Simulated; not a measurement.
CH₄Cl₂Si

Input

```
crystal:
  periodic: [false, false, false]
  atoms:
    - { symbol: Si, position_ang: [0.0, 0.0, 0.0] }
    - { symbol: H, position_ang: [0.6625, 0.0, 1.522] }
    - { symbol: Cl, position_ang: [2.2646, 0.0, 0.5484] }
    - { symbol: C, position_ang: [-0.8808, 1.5259, -0.6227] }
    - { symbol: H, position_ang: [-1.9334, 1.2723, -0.8671] }
    - { symbol: H, position_ang: [-0.8624, 2.3106, 0.1622] }
    - { symbol: H, position_ang: [-0.3704, 1.9025, -1.5336] }
    - { symbol: Cl, position_ang: [-1.0032, -1.7381, -0.7093] }
basis:
  gaussian: { orbitals: "6-31G*" }
hamiltonian:
  xc: b3lyp
relax:
  f_tol: 0.15
  max_steps: 25
  restrain:
    - { distance: [1, 2], at: 2.57, k: 30.0 }
    - { distance: [0, 1], at: 1.46, k: 30.0 }
    - { distance: [0, 2], at: 2.13, k: 30.0 }
output:
  orbitals: {}
```

Command:

```sh
dft run input.yaml --threads 1 --pin off --max-ram 2048MiB --backend cpu --events-out ev --progress --plain --runs-dir out
```

The fields are those of the run's last geometry, not of the input's.

Not at a stationary point (largest force 1.0 eV/Å).

Theory: RKS B3LYP/6-31G* in the program.

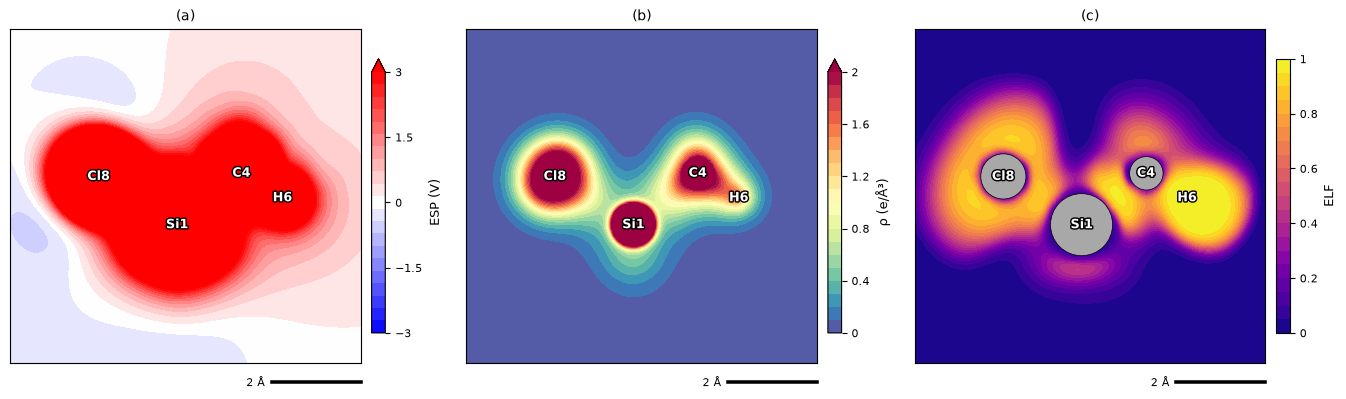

Figure 1. (a) electrostatic potential; (b) electron density; (c) electron localisation function on the plane of atoms C4, Si1 and Cl8. Grey discs cover the atomic cores in the ELF map.

> Describe what can be read from this map.

The section cuts through Si, C, H and Cl sites. C–Si (1.86 Å): ρ is about 0.99 e/Å³ halfway; the ELF peaks at about 0.95 between the atoms, as expected for localised, covalent bonding. Si–Cl (2.07 Å): ρ is about 0.87 e/Å³ halfway; the ELF peaks at about 0.90 between the atoms (a shared but strongly polarised pair). C–H (1.10 Å): the density is about 1.9 e/Å³ at the midpoint; the ELF climbs to about 1 towards the hydrogen, as it does in any bond to H: an ordinary covalent bond to hydrogen. The ELF also peaks beside Cl8, away from the bonds: lone-pair regions. In this plane, outside the dense part of the molecule, the potential is most negative (−0.5 V) near Cl8.

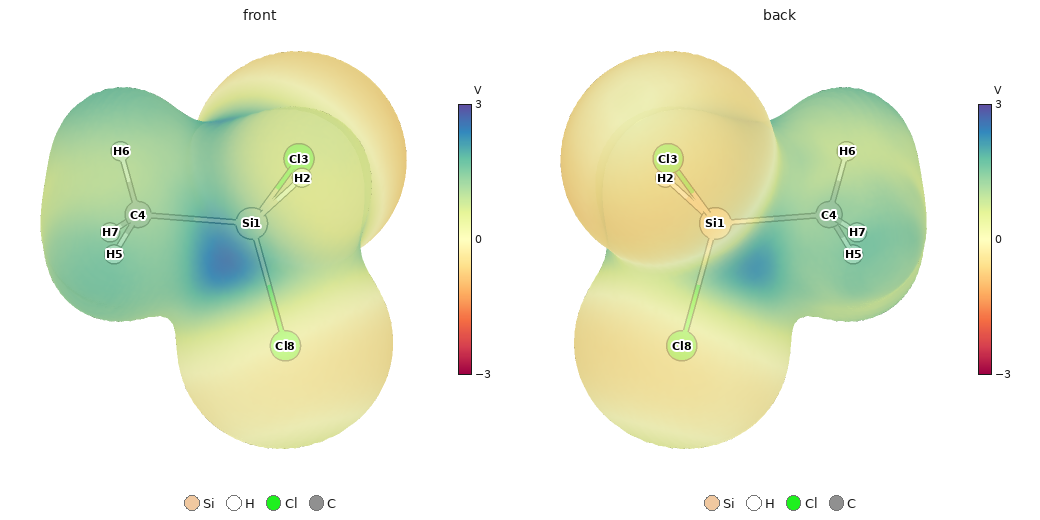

Figure 2. The electrostatic potential painted on the density surface at 0.004 e/bohr³, seen from the front and from behind; the colour scale runs from red (negative) to blue (positive).

> Which sites attract a positive test charge, and which a negative one?

A positive charge is drawn to the negative regions and a negative charge to the positive ones. The most negative region (about −0.7 V, or −16 kcal/mol for a unit charge) lies over Cl3, the most positive (about +2.4 V, or +55 kcal/mol for a unit charge) over Si1. Cl8 shows a σ-hole: about +0.4 V, or +9 kcal/mol for a unit charge at the tip opposite its bond, against about −0.2 V on its flanks.

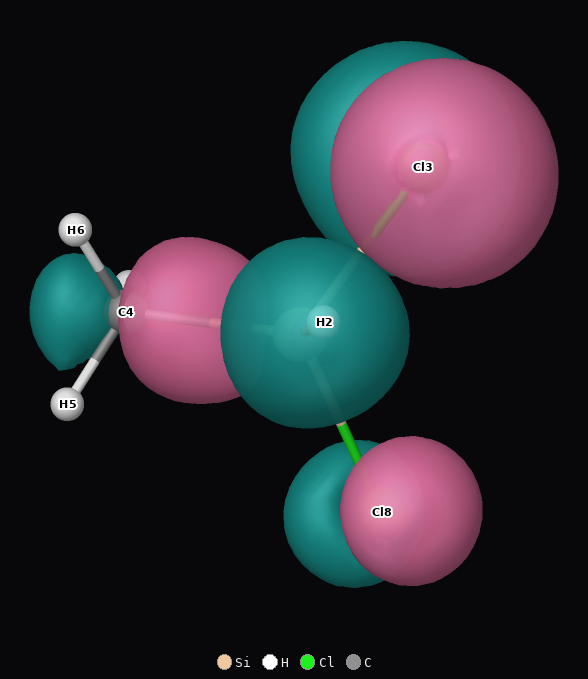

Figure 3. The HOMO at ±0.1 Å⁻³ᐟ² (teal and pink are the two phases), seen at a tilt.

> Describe this orbital and give its energy.

It lies mainly on Cl3 (about 60 %), Si1 (about 10 %), H2 (about 10 %), Cl8 (about 10 %) and C4 (about 5 %). Its energy is −8.40 eV.

Cost: the B3LYP/6-31G* relaxation behind this (8 atoms in its input) took 39 s (wall time) on one thread of Arm Neoverse V1, with a peak memory of 0.16 GiB. The host was shared with other jobs. The program was a development build.
